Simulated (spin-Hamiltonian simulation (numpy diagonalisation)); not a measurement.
# Simulated EPR of Rh²⁺

A spin Hamiltonian for Rh²⁺, solved numerically at 9.4 GHz and averaged over a powder, gives this EPR spectrum. It is a simulation with set parameters, not a fit to a sample.

Parameters: spin S = 1/2; g = 2.2534, 2.3195 and 1.9588 along x, y and z; A⊥(¹⁰³Rh) = −17.4 MHz and A∥(¹⁰³Rh) = −49.4 MHz; line width 3 mT from peak to peak.

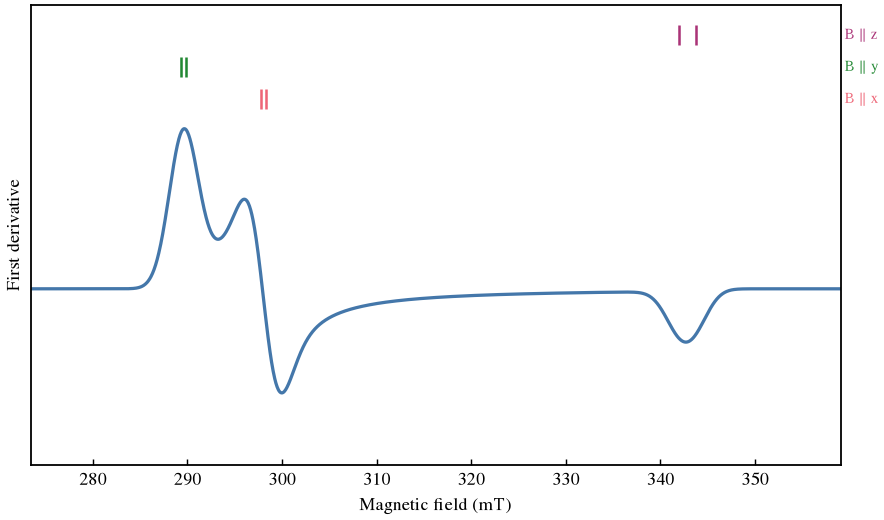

The marks above the curve show where single crystallites absorb with the field along the named axis, the nucleus included.

## Questions

1. Where does the signal begin and end, and which g values belong to these fields?

## Answers

1. Apart from the line width, near 289.5 and 342.9 mT. With g = hν/(μ_B B) = 71.448 × ν (GHz) / B (mT) these are g = 2.320 and 1.959.
